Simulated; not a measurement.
# GaCuWAu: single-point calculation

System: GaCuWAu (P1, 16 atoms in the cell).
Method: DFT, PBE, plane waves, PAW, no spin polarisation.

The structure was built on a prototype by a generator; it need not be a known phase. Figures and captions count atoms from 1; the log counts them from 0 in places.

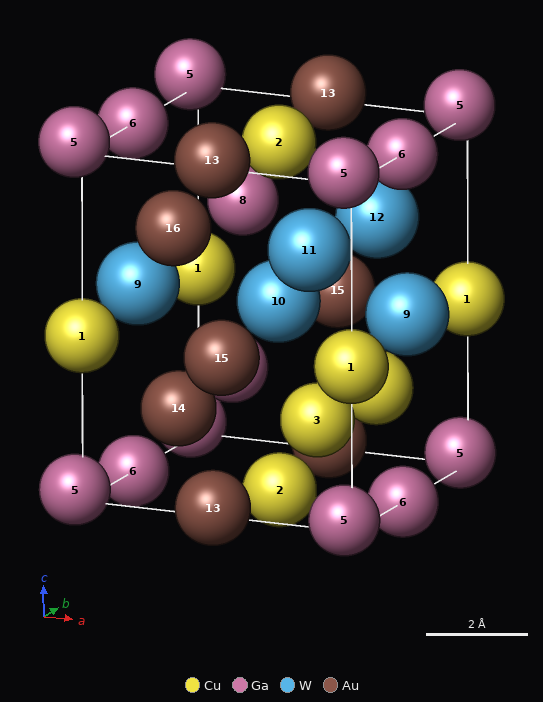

Fig. 1: The input geometry (spheres-only view of the cell of the calculation, seen slightly off an axis; atoms are numbered from 1 in the order of the input).

### Results in brief

```csv
quantity,value
outcome,converged
space group (tolerance 0.01 Å),P1 (1)
electrons treated,260
free energy,−135767.3420 eV
Fermi energy,17.615 eV
gap on the k-point mesh,none (metallic)
pressure,−0.14 GPa
largest force (length of the vector),0.103 eV/Å
hardware,"4 threads of Arm Neoverse V1, 24 GiB of memory available, shared host"
wall time,2.3 min (CPU time 8.9 min)
peak memory,2.5 GiB
```

### Notes

Settings chosen away from the usual ones: scf.convergence.dr2_threshold set to 1e-06. Warnings of the run: the SCF threshold is loose for the printed forces; the SCF threshold is looser than advised for the printed stress. Spin–orbit coupling is left out, which matters for Au and W.

### The input
```yaml
crystal:
  lattice:
    - [5.846658, -0.079377, -0.020555]
    - [-0.078736, 6.019422, -0.018024]
    - [-0.021164, -0.016176, 7.111449]
  atoms:
    - { symbol: Cu, position: [0.9933045451, 0.0117830614, 0.4728169291] }
    - { symbol: Cu, position: [0.511608723, 0.509129329, 0.9787072918] }
    - { symbol: Cu, position: [0.7443640239, 0.2960756214, 0.2416232043] }
    - { symbol: Cu, position: [0.7800230781, 0.7195912765, 0.2552554509] }
    - { symbol: Ga, position: [0.9687288712, 0.0053194341, 0.0291234081] }
    - { symbol: Ga, position: [0.9726168442, 0.5014082903, 0.9867503439] }
    - { symbol: Ga, position: [0.243925116, 0.7252423562, 0.265709967] }
    - { symbol: Ga, position: [0.26402866, 0.7723555484, 0.7393668845] }
    - { symbol: W, position: [0.99258902, 0.4959233263, 0.5284708065] }
    - { symbol: W, position: [0.5151245017, 0.4958278561, 0.5247872337] }
    - { symbol: W, position: [0.7410370491, 0.2386988571, 0.7414376768] }
    - { symbol: W, position: [0.7662171615, 0.7644177466, 0.7369175831] }
    - { symbol: Au, position: [0.4994381803, 0.9627220272, 0.0318073834] }
    - { symbol: Au, position: [0.2348408389, 0.2821427564, 0.2325261465] }
    - { symbol: Au, position: [0.5170585598, 0.9994182952, 0.4581328453] }
    - { symbol: Au, position: [0.244033769, 0.2199322048, 0.7639607802] }
basis:
  ecutwfc: 420
kpoints:
  mp_grid: { grid: [6, 5, 5] }
hamiltonian:
  xc: pbe
scf:
  occupations: { method: gaussian, width: 0.1 }
  convergence: { dr2_threshold: 1.0e-06 }
output:
  forces: true
  eigenvalues: true
  stress: true
```

Launch command:
```bash
dft run input.yaml --threads 4 --pin off --max-ram 9216MiB --backend cpu --events-out ev --progress --plain --runs-dir out
```

### The program's output
```
Warning: scf.convergence.dr2_threshold = 1e-6 eV is looser than this run's default, which is 1e-7 eV or tighter. The error in the forces grows as the threshold's square root, so leave the key out unless less accurate forces are enough
Warning: output.stress: scf.convergence.dr2_threshold = 1e-6 eV is looser than the 1.6e-9 eV advised for a printed stress (1e-10 eV for each atom of the cell: 16). What an SCF threshold leaves in a stress goes as its square root, and in the free energy as the threshold itself, and one threshold admits the most on a small cell: of the crystals measured, under no hybrid functional and no lock of the moments, on runs that ended without the residual-converged pass, on stresses that held no estimate of that error, the worst erred by over 100 MPa in a component at 1e-7 eV an atom and by under 5 at 1e-10. Set scf.convergence.dr2_threshold to 1.6e-9 eV or tighter. The threshold is an SCF's pass mark: one that does not reach it within its budget of iterations ends unconverged, or closes short of it on a stop that the run arms, and scf.convergence.dr2_threshold's page says what that costs each kind of run
Engine: dft, aarch64-unknown-linux-gnu
Pseudopotentials: kind: paw
Pseudopotential: Cu, paw, valence charge 19, recommended cutoff 420 eV (normal), Cu.paw
Pseudopotential: Ga, paw, valence charge 13, recommended cutoff 420 eV (normal), Ga.paw
Pseudopotential: W, paw, valence charge 14, recommended cutoff 420 eV (normal), W.paw
Pseudopotential: Au, paw, valence charge 19, recommended cutoff 420 eV (normal), Au.paw
Functional definition: PBE
  parameter kappa = 0.804
  parameter beta = 0.06672455060314922
  exchange = pbe_x(kappa = kappa, mu = beta*pi^2/3)
  correlation = pbe_c(beta = beta)
Crystal: 16 atoms, lattice volume = 250.228 Å³
Basis set: ecut = 420 eV, 4895 PW (Γ), exchange–correlation on 80×90×96 points (8 copies of the dense FFT grid, shifted against one another)
Bands: 156, of which v1, the nominal top of the filled ones, is band 130 counted from 1 (129 counted from 0)
Symmetry: 1 space group operations
Space group: P1 (ITA 1), of the structure as read, at distance tolerance 6.3e-5 Å
k-points: 76 of 150 (time reversal used)
Non-local potential: Cu, projectors of the file, l = 0: 3, l = 1: 2, l = 2: 3, l = 3: 1
Non-local potential: Ga, projectors of the file, l = 0: 2, l = 1: 2, l = 2: 3, l = 3: 1
Non-local potential: W, projectors of the file, l = 0: 3, l = 1: 2, l = 2: 2, l = 3: 1
Non-local potential: Au, projectors of the file, l = 0: 3, l = 1: 2, l = 2: 2, l = 3: 1
PAW form: soft (Blöchl's): semilocal exchange-correlation on the pseudo side does not see the compensation charge
PAW one-centre angular grid: Cu, 590 points (default); XC on 64 Gauss nodes
PAW one-centre angular grid: Ga, 590 points (default); XC on 64 Gauss nodes
PAW one-centre angular grid: W, 590 points (default); XC on 64 Gauss nodes
PAW one-centre angular grid: Au, 590 points (default); XC on 64 Gauss nodes
Initial density: superposition of atomic densities (neutral atoms: chi_scale 0, normalization atom), corrected by the library's trained network
Initial wavefunctions: pseudopotential atomic-orbital guess
Functional: x = pbe(κ = 0.804, μ = 0.2195149727645171), c = pbe(β = 0.06672455060314922)
SCF iter   1: F=—  HF=-135767.353163 eV  |F-HF|=—  |Δ(HF+E_count)|=         —  Δρ=6.07e-3  dr2=1.25e-1  ethr=1.77e-3  ⟨swp⟩=5.0  Hψ=35930  notcnv=0  defer=498
preconditioner: auto → Kerker (q_TF=auto, 2.746 Å⁻¹)  [metal: Δε(μ)=0.010 eV  Ē_g=10.057 eV  σ=0.100 eV  W_gap=0.06  n_scr=86 (ndim 8)  ℏωp=30.1 eV  f_vac=0.000  D(μ)=5.70/eV (n_scr^D=28)]
SCF iter   2: F=—  HF=-135767.349886 eV  |F-HF|=—  |Δ(HF+E_count)|=   3.28e-3  Δρ=3.31e-3  dr2=4.89e-2  ethr=4.79e-5  ⟨swp⟩=2.1  Hψ=15099  notcnv=0  defer=498
SCF iter   3: F=—  HF=-135767.344199 eV  |F-HF|=—  |Δ(HF+E_count)|=   5.69e-3  Δρ=1.92e-3  dr2=1.21e-2  ethr=1.88e-5  ⟨swp⟩=2.0  Hψ=13396  notcnv=0  defer=498
SCF iter   4: F=—  HF=-135767.342209 eV  |F-HF|=—  |Δ(HF+E_count)|=   1.99e-3  Δρ=4.73e-4  dr2=1.32e-3  ethr=4.67e-6  ⟨swp⟩=2.0  Hψ=19557  notcnv=0  defer=498
SCF iter   5: F=—  HF=-135767.342005 eV  |F-HF|=—  |Δ(HF+E_count)|=   2.05e-4  Δρ=1.38e-4  dr2=1.43e-4  ethr=5.07e-7  ⟨swp⟩=2.0  Hψ=14784  notcnv=0  defer=498
SCF iter   6: F=—  HF=-135767.342009 eV  |F-HF|=—  |Δ(HF+E_count)|=   4.28e-6  Δρ=1.30e-4  dr2=3.57e-5  ethr=5.48e-8  ⟨swp⟩=2.0  Hψ=20496  notcnv=0  defer=498
SCF iter   7: F=—  HF=-135767.342003 eV  |F-HF|=—  |Δ(HF+E_count)|=   5.75e-6  Δρ=4.49e-5  dr2=7.74e-6  ethr=1.37e-8  ⟨swp⟩=2.0  Hψ=20453  notcnv=0  defer=498
SCF iter   8: F=—  HF=-135767.342002 eV  |F-HF|=—  |Δ(HF+E_count)|=   1.26e-6  Δρ=1.42e-5  dr2=1.01e-6  ethr=2.98e-9  ⟨swp⟩=2.0  Hψ=20138  notcnv=0  defer=498
SCF iter   9: F=-135767.342002 eV  HF=-135767.342002 eV  |F-HF|=1.00e-7  |Δ(HF+E_count)|=   1.23e-7  Δρ=4.50e-6  dr2=8.23e-8  ethr=3.85e-10  ⟨swp⟩=8.4  Hψ=46220  notcnv=0
SCF 1 converged in 9 iterations: F = -135767.342002 eV  dr2 = 8.23e-8
  greatest PAW one-centre occupation: 1.000 electrons in one spin orbital (limit 2), on the Au atom at site 12 (counted from 0), in its partial waves of l = 0
SCF converged after 9 iterations
Free energy (F): -135767.342002 eV
Harris-Foulkes:  -135767.342002 eV  (|F-HF|=1.00e-7)
Internal energy: -135767.313045 eV  (E = F + TS)
E sigma→0 (E₀):  -135767.327523 eV
Entropy (-TS):   -0.028957 eV (-1.810 meV/atom)
Fermi energy:    17.615432 eV
--- Per-component energies (eV) ---
  E_band       = -2820.447662
  E_kinetic    = 5873.551590
  E_local      = -35095.167104  (includes V_loc(G=0)·N_el)
  E_nonlocal   = 3560.189946
  E_hartree    = 15497.771133
  E_xc         = -2612.651080
  E_vxc        = -2748.504763  (∫ρ·V_xc dr)
  E_paw        = -87686.819893  (= ΣΔE_a)
  E_vpaw       = -5406.073108  (= ΣTr[D̂ρ^β])
  E_aug_tail   = 0.006093  (compensation charges beyond the density's cutoff)
  E_ewald      = -35304.193730
  E_smearing   = -0.028957  (= −TS)
  E_closure    = 0.000000  (closes the sum)
  Σ components = -135767.342002   (vs F -135767.342002, Δ=0.00e0)
--- Forces (eV/Å), atoms counted from 1 ---
  atom   1  Cu     0.00132718    -0.01750002     0.00027821
  atom   2  Cu     0.00083687     0.00371793     0.00085749
  atom   3  Cu    -0.00799205     0.00292594    -0.00301867
  atom   4  Cu    -0.00433233    -0.00088905     0.00080764
  atom   5  Ga    -0.01850758     0.01156702    -0.01900247
  atom   6  Ga    -0.01103714    -0.02246059     0.00223623
  atom   7  Ga    -0.01495753     0.00733492    -0.00607626
  atom   8  Ga     0.01887362     0.01153766     0.01529513
  atom   9  W     -0.04684251    -0.00680521    -0.00559535
  atom  10  W      0.05279918    -0.00304410     0.02840383
  atom  11  W      0.04780747     0.08296673     0.03825845
  atom  12  W     -0.06328152    -0.05034648    -0.02743507
  atom  13  Au     0.00774611     0.00473836    -0.02402268
  atom  14  Au     0.02463694     0.00684145    -0.02442617
  atom  15  Au     0.00520704    -0.00900150     0.01147003
  atom  16  Au     0.00762535    -0.02161707     0.01202154
  max |Σ_I F_I| component: 9.09e-5 eV/Å
--- Stress (GPa, compression-positive) ---
       -0.232419       0.019505       0.015665
        0.019506      -0.096304       0.049298
        0.015665       0.049298      -0.079293
  P = ⅓ Tr σ = -0.1360 GPa (-1.360 kbar)
--- Band table (eV; the first three rows and the last of 76) ---
  k-point 0: bands = ["-95.1639", "-95.0879", "-94.9853", "-94.9503", "-88.6176", "-88.5769", "-88.5663", "-88.4724", "-56.3460", "-56.2838", "-56.2519", "-56.1092", "-52.5921", "-52.5383", "-52.5246", "-52.4892", "-52.4489", "-52.4222", "-52.4138", "-52.3796", "-52.3544", "-52.3427", "-52.3147", "-52.2570", "-40.0941", "-40.0606", "-40.0536", "-40.0271", "-40.0201", "-39.9985", "-39.9866", "-39.9664", "-39.9404", "-39.9205", "-39.9029", "-39.8190", "-21.0880", "-20.8658", "-20.8379", "-20.7483", "-20.7415", "-20.5822", "-20.4302", "-20.3638", "-20.2696", "-20.1372", "-20.1161", "-19.9822", "2.4926", "2.5075", "2.5260", "2.5344", "2.5740", "2.5764", "2.5848", "2.6118", "2.6291", "2.6326", "2.6511", "2.6600", "2.6687", "2.6752", "2.6830", "2.6892", "2.7034", "2.7144", "2.7246", "2.7492", "6.9175", "9.5939", "9.8497", "10.5260", "10.7281", "10.9815", "11.1773", "11.2120", "11.4392", "11.4693", "11.5345", "11.7636", "11.9028", "12.0771", "12.2163", "12.3059", "12.3410", "12.4530", "12.6066", "12.7079", "12.9255", "13.0201", "13.1786", "13.2369", "13.3962", "13.4592", "13.6533", "13.8453", "13.8942", "14.0078", "14.1491", "14.2299", "14.3003", "14.3416", "14.4549", "14.5293", "14.6567", "14.7107", "14.8125", "14.8703", "14.9025", "14.9462", "14.9947", "15.0419", "15.1058", "15.1752", "15.3169", "15.3597", "15.4548", "15.5326", "15.5648", "15.6764", "15.7486", "15.8294", "15.9519", "16.0895", "16.2213", "16.4400", "16.4756", "16.7569", "17.2580", "17.4627", "17.5871", "18.3835", "18.4736", "18.6687", "18.7003", "19.0549", "19.1898", "19.4291", "19.6492", "19.7260", "20.2235", "20.3609", "20.7306", "20.9384", "21.0247", "21.1142", "21.4841", "21.5728", "22.3346", "22.7536", "23.1115", "23.4502", "23.7930", "24.1850", "24.3981", "24.8296"]
  k-point 1: bands = ["-95.1639", "-95.0879", "-94.9853", "-94.9503", "-88.6176", "-88.5769", "-88.5663", "-88.4724", "-56.3460", "-56.2838", "-56.2519", "-56.1092", "-52.5921", "-52.5383", "-52.5246", "-52.4892", "-52.4489", "-52.4222", "-52.4138", "-52.3796", "-52.3544", "-52.3427", "-52.3147", "-52.2570", "-40.0940", "-40.0603", "-40.0538", "-40.0266", "-40.0202", "-39.9989", "-39.9872", "-39.9658", "-39.9404", "-39.9205", "-39.9030", "-39.8190", "-21.0880", "-20.8658", "-20.8379", "-20.7483", "-20.7415", "-20.5822", "-20.4302", "-20.3638", "-20.2696", "-20.1372", "-20.1161", "-19.9822", "2.4934", "2.5062", "2.5276", "2.5336", "2.5762", "2.5793", "2.5856", "2.6127", "2.6291", "2.6311", "2.6486", "2.6616", "2.6684", "2.6735", "2.6839", "2.6889", "2.7006", "2.7161", "2.7232", "2.7492", "7.0416", "8.9931", "10.0634", "10.5251", "10.8298", "11.0530", "11.1788", "11.2936", "11.4819", "11.5178", "11.6365", "11.7475", "11.8386", "12.0950", "12.1778", "12.2927", "12.4349", "12.5053", "12.5978", "12.7489", "12.8306", "13.0447", "13.2053", "13.2640", "13.4208", "13.5014", "13.6323", "13.8200", "13.9228", "13.9917", "14.0797", "14.2005", "14.2858", "14.3677", "14.4559", "14.4899", "14.5998", "14.6914", "14.7710", "14.8508", "14.9148", "14.9634", "14.9768", "15.0375", "15.0859", "15.1358", "15.1914", "15.3344", "15.4121", "15.4545", "15.5195", "15.6332", "15.7459", "15.8850", "15.9411", "16.0445", "16.1956", "16.2741", "16.4554", "16.9019", "17.1790", "17.4907", "18.0118", "18.4168", "18.6315", "18.7347", "18.9237", "19.0989", "19.1284", "19.4512", "19.6695", "19.8278", "20.1020", "20.3135", "20.7921", "20.8571", "20.9910", "21.2548", "21.5532", "21.7110", "21.8581", "22.4975", "23.3225", "23.5830", "23.8498", "24.4570", "24.6399", "24.8503"]
  k-point 2: bands = ["-95.1639", "-95.0879", "-94.9853", "-94.9503", "-88.6176", "-88.5769", "-88.5663", "-88.4724", "-56.3460", "-56.2838", "-56.2519", "-56.1092", "-52.5921", "-52.5383", "-52.5246", "-52.4892", "-52.4489", "-52.4222", "-52.4138", "-52.3796", "-52.3544", "-52.3427", "-52.3147", "-52.2570", "-40.0940", "-40.0599", "-40.0542", "-40.0258", "-40.0205", "-39.9995", "-39.9880", "-39.9649", "-39.9404", "-39.9206", "-39.9030", "-39.8190", "-21.0880", "-20.8658", "-20.8379", "-20.7483", "-20.7415", "-20.5821", "-20.4302", "-20.3638", "-20.2696", "-20.1372", "-20.1161", "-19.9822", "2.4948", "2.5041", "2.5289", "2.5340", "2.5805", "2.5826", "2.5884", "2.6143", "2.6272", "2.6292", "2.6443", "2.6624", "2.6684", "2.6734", "2.6852", "2.6885", "2.6961", "2.7162", "2.7224", "2.7491", "7.3587", "8.2987", "10.1074", "10.5311", "10.9299", "11.0991", "11.2903", "11.3954", "11.4563", "11.5559", "11.7145", "11.8683", "11.9086", "12.0259", "12.0823", "12.3310", "12.4585", "12.5639", "12.6438", "12.7295", "12.8398", "13.0107", "13.0727", "13.3764", "13.3908", "13.5487", "13.6619", "13.8696", "13.9095", "14.0384", "14.0707", "14.1455", "14.3366", "14.3587", "14.4139", "14.4851", "14.5400", "14.6059", "14.6894", "14.7864", "14.8580", "14.9193", "14.9539", "15.0461", "15.0824", "15.1348", "15.1806", "15.2463", "15.3485", "15.4309", "15.5000", "15.5812", "15.7430", "15.8350", "15.8906", "16.0214", "16.1525", "16.1999", "16.4759", "16.6683", "17.2178", "17.6245", "18.2582", "18.6307", "18.7775", "18.8526", "19.0755", "19.2011", "19.3021", "19.5360", "19.7081", "19.7846", "20.0657", "20.2653", "20.4473", "20.9705", "21.1712", "21.3626", "21.7471", "22.0579", "22.2347", "22.4525", "22.9167", "23.3481", "23.6376", "24.0036", "24.3217", "24.7428"]
  k-point 75: bands = ["-95.1639", "-95.0879", "-94.9853", "-94.9503", "-88.6176", "-88.5769", "-88.5663", "-88.4724", "-56.3387", "-56.2907", "-56.2536", "-56.1079", "-52.5921", "-52.5383", "-52.5246", "-52.4891", "-52.4490", "-52.4222", "-52.4138", "-52.3796", "-52.3544", "-52.3427", "-52.3147", "-52.2569", "-40.0941", "-40.0603", "-40.0538", "-40.0265", "-40.0201", "-39.9989", "-39.9872", "-39.9658", "-39.9404", "-39.9205", "-39.9029", "-39.8190", "-20.9905", "-20.8640", "-20.8453", "-20.7573", "-20.6709", "-20.5525", "-20.4907", "-20.4201", "-20.3198", "-20.1829", "-20.1675", "-19.9180", "2.5135", "2.5391", "2.5465", "2.5624", "2.5789", "2.5876", "2.5951", "2.6047", "2.6212", "2.6256", "2.6376", "2.6527", "2.6650", "2.6794", "2.6844", "2.6947", "2.6966", "2.7077", "2.7219", "2.7293", "8.3780", "9.1412", "9.4150", "10.0336", "10.5507", "11.1409", "11.1719", "11.4544", "11.6252", "11.6494", "11.8394", "11.8813", "12.0437", "12.1755", "12.2419", "12.3383", "12.4097", "12.5243", "12.6238", "12.6675", "12.7710", "12.9028", "12.9351", "13.0411", "13.1391", "13.3055", "13.4139", "13.5253", "13.7424", "13.8990", "13.9736", "14.0779", "14.1681", "14.2605", "14.2912", "14.3599", "14.4385", "14.5024", "14.5915", "14.6448", "14.7163", "14.7593", "14.8943", "14.9357", "14.9994", "15.0597", "15.1213", "15.1663", "15.2536", "15.3695", "15.4322", "15.6672", "15.7922", "15.8917", "15.9456", "16.2218", "16.4558", "16.5361", "16.7933", "17.1305", "17.2452", "17.7397", "17.9718", "18.3900", "18.4963", "18.6540", "18.8257", "19.1445", "19.4978", "19.6566", "20.0601", "20.1911", "20.6030", "20.6619", "21.0685", "21.1882", "21.4750", "21.6949", "22.0546", "22.1610", "22.7394", "22.9878", "23.2741", "23.5252", "23.7471", "24.2529", "24.3729", "24.5224"]
```

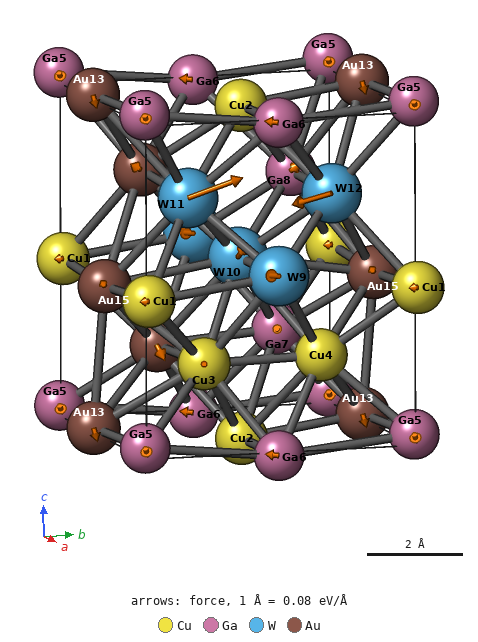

Fig. 2: Forces on the atoms as orange arrows (ball-and-stick view of the cell of the calculation, seen slightly off an axis; atoms are numbered from 1 in the order of the input); the smallest are left out. The largest act on W11 (0.10 eV/Å); W12 (0.09 eV/Å); W10 (0.06 eV/Å); W9 (0.05 eV/Å), among others. The geometry is not a stationary point of this energy.

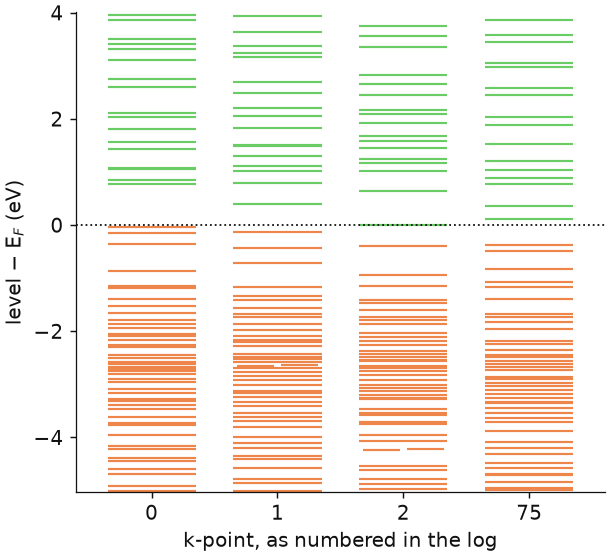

Fig. 3: Kohn–Sham levels near the Fermi level (dotted) at the few k-points that the log prints; levels within 0.02 eV of each other stand side by side. The system is metallic on the full mesh.
